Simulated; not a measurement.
# Lu2Se3: a trial structure relaxed, part 2 of 2

Aim: relax a trial structure of Lu2Se3 and see where it ends.

DFT PBE, scalar-relativistic, plane waves, PAW.

## (5) Relaxation on the finer mesh

The end of the coarse run is made exact in the group found at a tolerance of 0.06 Å and reduced to its primitive cell.

File input.yaml:

```yaml
crystal:
  lattice:
    - [5.8121175451, 0.0, 0.0]
    - [-2.9060587726, 5.0334414439, 0.0]
    - [0.0, 0.0, 6.3318906785]
  atoms:
    - { symbol: Lu, position: [0.0, 0.0, 0.5] }
    - { symbol: Lu, position: [0.0, 0.0, 0.0] }
    - { symbol: Se, position: [0.5, 0.0, 0.5] }
    - { symbol: Se, position: [0.0, 0.5, 0.5] }
    - { symbol: Se, position: [0.5, 0.5, 0.5] }
basis:
  ecutwfc: 420
kpoints:
  mp_grid: { grid: [6, 6, 6] }
hamiltonian:
  xc: pbe
scf:
  occupations: { method: gaussian, width: 0.1 }
output:
  forces: true
  stress: true
  eigenvalues: true
  write_density: true
  write_potential: true
  elf: true
  volumetric_format: npy
relax:
  adjacent_minimum: "off"
  f_tol: 0.01
  max_steps: 80
  cell: { stress_tol: 0.05 }
```

Launch:

```sh
> dft run input.yaml --threads 1 --pin off --max-ram 2560MiB --backend cpu --events-out ev --progress --plain --runs-dir out
```

The program printed (excerpt; [...] marks lines left out):

```text
Warning: RAYON_NUM_THREADS=1 ignored (pool sized by the plan → 1); use --threads N
[...]
Pseudopotentials: kind: paw
Pseudopotential: Lu, paw, valence charge 25, recommended cutoff 420 eV (normal), Lu.paw
Pseudopotential: Se, paw, valence charge 16, recommended cutoff 420 eV (normal), Se.paw
Functional definition: PBE
[...]
Crystal: 5 atoms, lattice volume = 185.239 Å³
Basis set: ecut = 420 eV, 3621 PW (Γ), exchange–correlation on 80×80×90 points (8 copies of the dense FFT grid, shifted against one another)
Bands: 59, of which v1, the nominal top of the filled ones, is band 49 counted from 1 (48 counted from 0)
Symmetry: 24 space group operations
Space group: P6/mmm (ITA 191), of the structure as read, at distance tolerance 5.7e-5 Å
k-points: 28 of 216
[...]
SCF iter   1: F=—  HF=-45871.866326 eV  |F-HF|=—  |Δ(HF+E_count)|=         —  Δρ=4.71e-3  dr2=6.31e-2  ethr=1.77e-3  ⟨swp⟩=6.3  Hψ=6584  notcnv=0
[...]
--- Stress (GPa, compression-positive) ---
       -0.000286       0.000000       0.000000
        0.000000      -0.000286      -0.000000
        0.000000      -0.000000       0.002406
  P = ⅓ Tr σ = 0.0006 GPa (0.006 kbar)
--- Band table (eV; the first three rows and the last of 28) ---
[...]
--- Relaxed structure (4 steps of the walk, 4 accepted, 1 SCFs on fresh bases) ---
  F+E_penalty+E_count = -45871.87065858 eV   max|allowed force component| = 4.113e-29 eV/Å   (the final SCF, on the basis selected at the relaxed cell)
  cell:  # Å, volume = 184.1732 Å³
    - [5.762092341617979, 2.861895240702701e-11, 0.0]
    - [-2.8810461708337742, 4.9901183467786225, 0.0]
    - [0.0, 0.0, 6.405238488992874]
  atoms:
    - { symbol: Lu, position: [5.445707394992098e-35, 4.208895568650788e-35, 0.49999999999999994] }
    - { symbol: Lu, position: [-2.0232986269753353e-36, 2.8537587378575303e-35, 0.0] }
    - { symbol: Se, position: [0.49999999999999994, 0.0, 0.49999999999999994] }
    - { symbol: Se, position: [0.0, 0.5, 0.49999999999999994] }
    - { symbol: Se, position: [0.4999999999999999, 0.49999999999999994, 0.49999999999999994] }
```

Wall time 1.8 min (1 thread of Arm Neoverse V2, shared host); peak memory 0.58 GiB.

Step by step:

| step | E - E(step 1) (eV/cell) | largest force component (eV/Å) | pressure (GPa) | volume (Å³) |
| --- | --- | --- | --- | --- |
| 1 | 0.0000 | 0.0000 | -0.58 | 185.24 |
| 2 | -0.0100 | 0.0000 | 0.52 | 181.22 |
| 3 | -0.0139 | 0.0000 | 0.05 | 183.47 |
| 4 | -0.0142 | 0.0000 | 0.00 | 184.17 |
| 5 | -0.0140 | 0.0000 | 0.00 | 184.17 |

Step 1 is the start. Step 5 repeats the geometry before it on a plane-wave basis chosen anew for that cell, so its energy need not be comparable with the rows above.

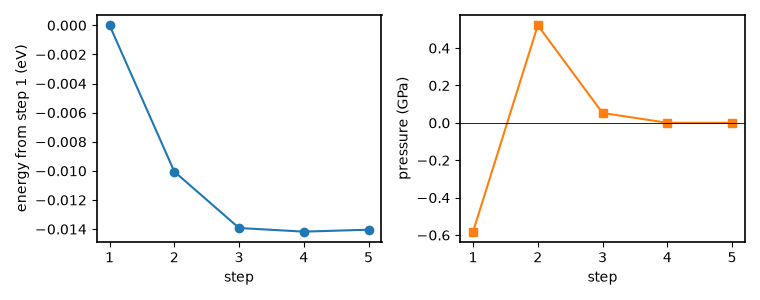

Energy and pressure along the relaxation.

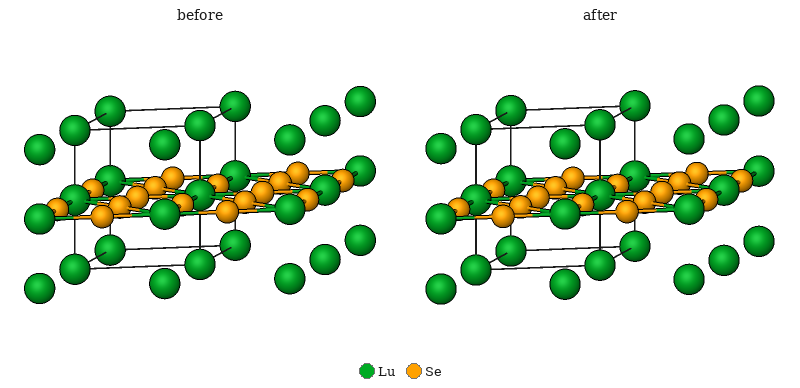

The structure before (left) and after (right) the relaxation, drawn at the same scale. The change is too small to see at this scale.

|  | before | after | change |
| --- | --- | --- | --- |
| a (Å) | 5.812 | 5.762 | -0.9 % |
| b (Å) | 5.812 | 5.762 | -0.9 % |
| c (Å) | 6.332 | 6.405 | +1.2 % |
| volume (Å³/atom) | 37.05 | 36.83 | -0.6 % |
| shortest distance (Å) | 2.906 | 2.881 | -0.9 % |
| space group (0.01 Å) | P6/mmm | P6/mmm | same |

Forces and stress were held to the start's 24 operations: a distortion of lower symmetry was not tested.

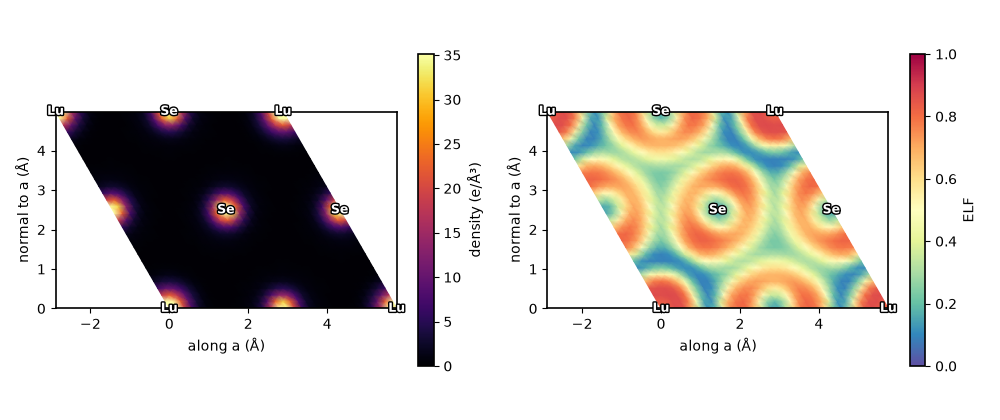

Density (left) and ELF (right) in a lattice plane of the grid's cell (edges 5.76 and 5.76 Å, at 0.500 of the third edge), which holds Lu and Se. Only atoms in the plane are labelled; the density scale stops at 35.12 e/Å³. Both are smooth fields of the valence electrons: close to the nuclei they are not physical.

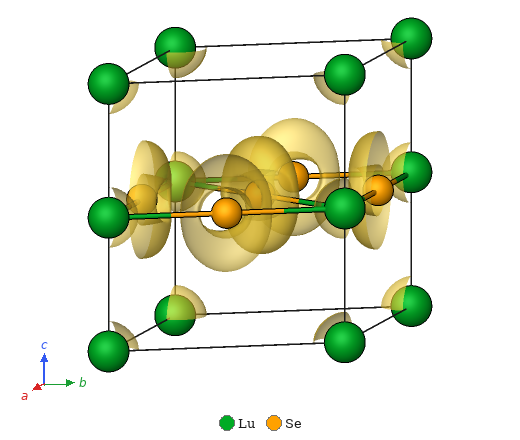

Surface of ELF = 0.76, drawn in one cell.

The highest ELF values outside the cores: 0.85 beside Se, off the lines to its neighbours, 0.9 Å from Se; 0.82 in the shell around Se, 0.9 Å from Se; 0.58 on the Lu–Lu line, 1.6 Å from Lu.

## (6) Summary of results

The summary covers parts 1 to 2. Changes of volume or cell count from the first structure of part 1.

| quantity | value |
| --- | --- |
| symmetry at the end (tolerance 0.05 Å) | space group P6/mmm (No. 191) |
| conventional cell | a = 5.762 Å, b = 5.762 Å, c = 6.405 Å, α = 90.00°, β = 90.00°, γ = 120.00° |
| volume | 36.83 Å³/atom |
| energy over the elements | +0.05 eV/atom |
| gap on the mesh | none (metal) |

In words: The symmetry goes from space group P-62m (No. 189) to space group P6/mmm (No. 191), and the volume per atom grows by 35.2 % from the first guess. The formation energy of this structure is too near zero to say whether it is bound against the elements. No finished test with a distortion of lower symmetry is shown, so the end may be a saddle point. Spin-orbit coupling is left out for Lu.
